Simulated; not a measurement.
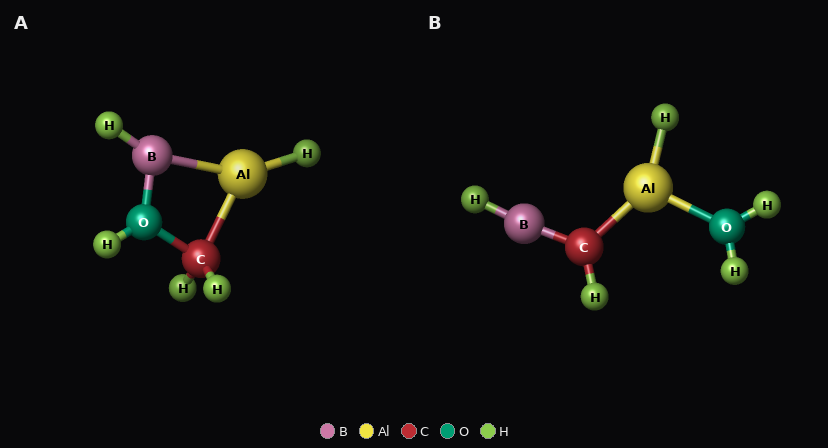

2 stationary structures of one formula. State: charge +1, singlet. Geometries: PBE-D4/def2-SVP. Electronic energies: PBE-D4/def2-SVP, without zero-point energy. No frequency run is at hand to confirm each as a minimum. Each is one conformer, not always the lowest.

Question: Which structure is the most stable?

Answer: B is lowest; A lies 123.8 kJ/mol above it.

Time and hardware: of two timed runs behind this (inputs of 9 atoms), the shorter needed 25 s of wall time and the longer 41 s, on 2 threads of Arm Neoverse V2. The hosts were shared, so the times are rough. The program was a development build.
